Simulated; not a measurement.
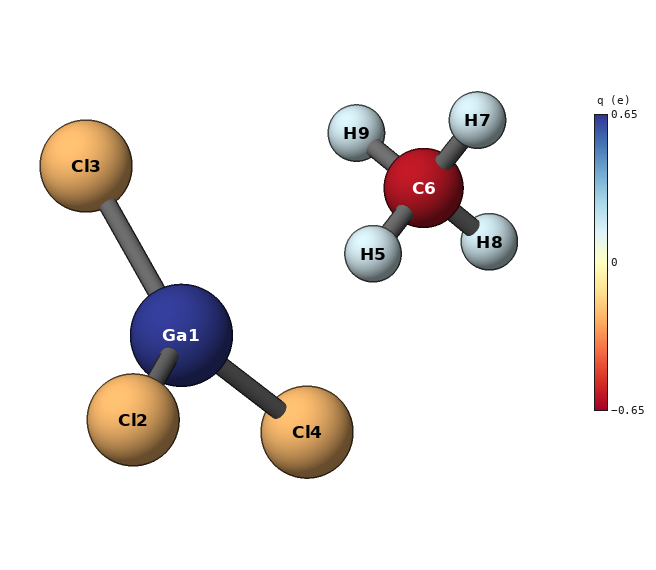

Atoms are coloured by their Mulliken charges. The geometry was computed by an optimisation with PBE0-D4/def2-TZVP. Level of theory: RKS PBE0-D4/def2-TZVP.

Give the Mulliken charges atom by atom.

```json
{"atom": "Ga1", "value (e)": "0.63"}
{"atom": "Cl2", "value (e)": "−0.22"}
{"atom": "Cl3", "value (e)": "−0.22"}
{"atom": "Cl4", "value (e)": "−0.22"}
{"atom": "H5", "value (e)": "0.15"}
{"atom": "C6", "value (e)": "−0.58"}
{"atom": "H7", "value (e)": "0.15"}
{"atom": "H8", "value (e)": "0.16"}
{"atom": "H9", "value (e)": "0.15"}
```

Mulliken values depend strongly on the basis set and can even reverse the polarity of a bond.

Time and hardware: a run of the PBE0-D4/def2-TZVP calculation behind this (9 atoms in its input) took 49 s (wall time) on 8 threads of Arm Neoverse V2. The host was shared with other jobs. The program was a development build.
